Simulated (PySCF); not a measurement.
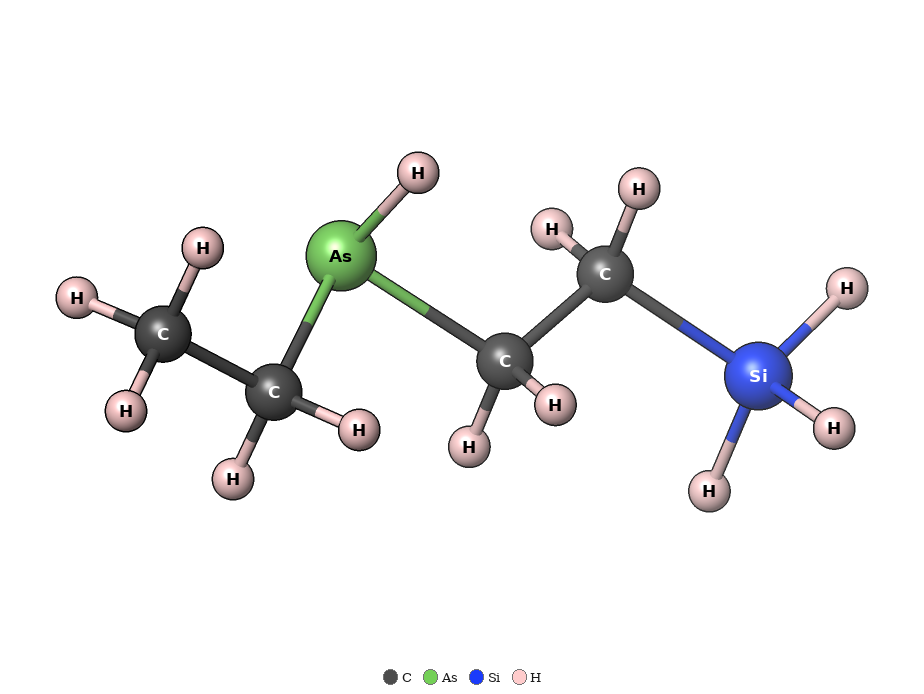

The picture shows a molecular structure as a ball-and-stick model.

The computed structure is the end point of a GFN2-xTB optimisation. No frequency run is at hand to confirm it as a minimum.

> Count the atoms of each element.

C₄H₁₃AsSi, 19 atoms: 4 carbon, 13 hydrogen, 1 arsenic and 1 silicon.

> Describe its rings.

It has no ring.

> Name functional groups in it.

Among them: Si–H bond.

More results for the same structure follow; atom numbers are the same in all pictures, views and colours differ.

**Shape**

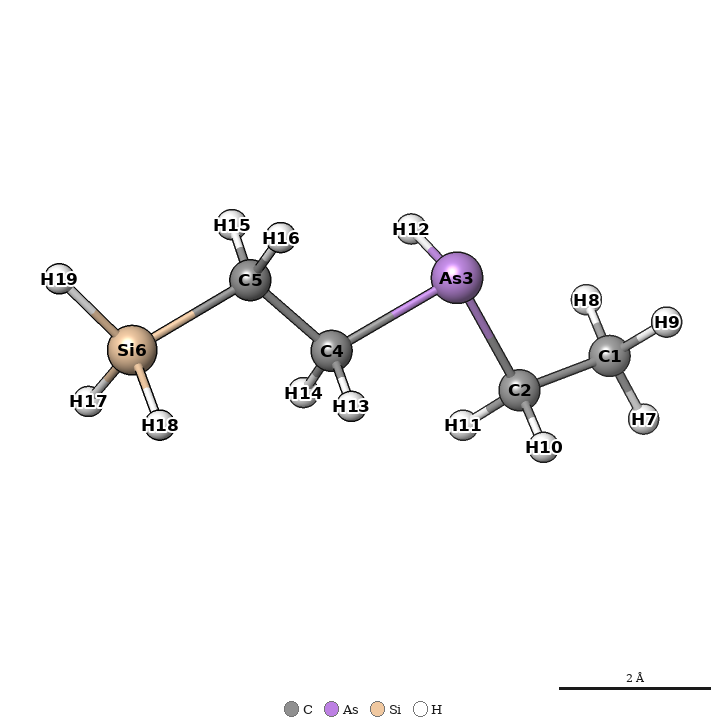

The atoms are numbered. No frequency run is at hand to confirm it as a minimum.

What are the angles C1–C2–H10, C1–C2–H11, C2–C1–H7, C2–C1–H8, C2–As3–H12, As3–C4–H13, C4–C5–Si6, C4–C5–H15, C5–C4–H14, C5–Si6–H17, C5–Si6–H19, Si6–C5–H15?

```csv
angle,degrees
C1–C2–H10,109.6
C1–C2–H11,110.1
C2–C1–H7,111.1
C2–C1–H8,110.3
C2–As3–H12,94.3
As3–C4–H13,107.5
C4–C5–Si6,112.5
C4–C5–H15,109.0
C5–C4–H14,110.3
C5–Si6–H17,109.2
C5–Si6–H19,109.7
Si6–C5–H15,110.2
```

**Spin–spin coupling**

No frequency run is at hand to confirm it as a minimum. Method: B3LYP/pcJ-1 (pcSseg-1 on As) indirect spin-spin coupling, non-relativistic, gas phase (PySCF 2.14.0). Isotopes: 13C, 1H, 29Si.

Give the spin–spin coupling constants of these pairs, with the number of bonds between them: C5/Si6, Si6/H17, Si6/H18, Si6/H19, C4/Si6, Si6/H16, Si6/H15, Si6/H13, Si6/H14.

```tsv
pair	bonds apart	J (Hz)
C5, Si6	1	−50.0
Si6, H17	1	−206.2
Si6, H18	1	−206.7
Si6, H19	1	−204.8
C4, Si6	2	2.4
Si6, H16	2	4.8
Si6, H15	2	4.4
Si6, H13	3	−4.7
Si6, H14	3	−3.7
```

**Dipole moment**

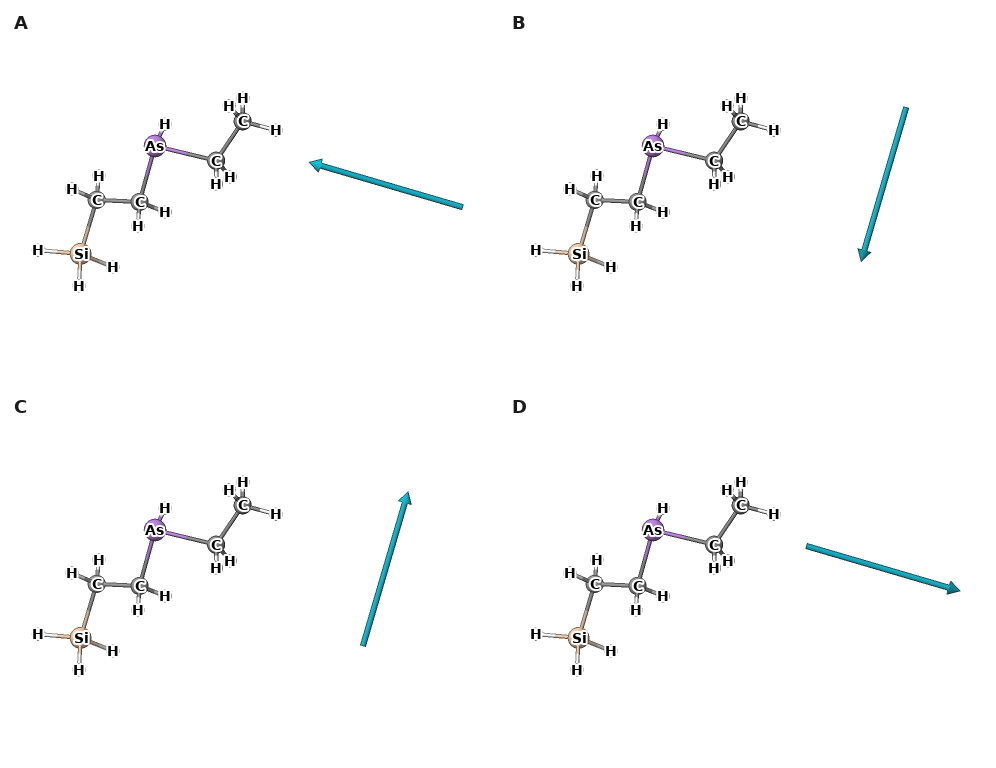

The same molecule four times, each with an arrow. No frequency run is at hand to confirm it as a minimum. Properties computed with B3LYP/pcJ-1 (pcSseg-1 on As), gas phase (PySCF 2.14.0).

> Which arrow points along the dipole moment, from the negative to the positive end?

D. The dipole moment is 0.80 D.

**Quadrupole coupling**

No frequency run is at hand to confirm it as a minimum. Electric field gradients from the ground-state density, B3LYP/pcJ-1 (pcSseg-1 on As) (PySCF 2.14.0), non-relativistic apart from any core potentials.

Give the largest field-gradient component, the quadrupole coupling constant and the asymmetry for 75As at As3 (Q = 314 mb), 2H at H7 (Q = 2.86 mb), 2H at H8 (Q = 2.86 mb).

```tsv
atom	V_zz (a.u.)	e²qQ/h (MHz)	η
As3	−2.684	−198.0	0.02
H7	0.301	0.202	0.02
H8	0.299	0.201	0.03
```

The geometry is semi-empirical. Around As, Si such bond lengths and angles can be off by a tenth of an ångström or more and by several degrees, and values that hang on the shape move with them.

The PySCF run behind this (19 atoms in its input) needed 3.9 min of wall time on one thread (processor not recorded).
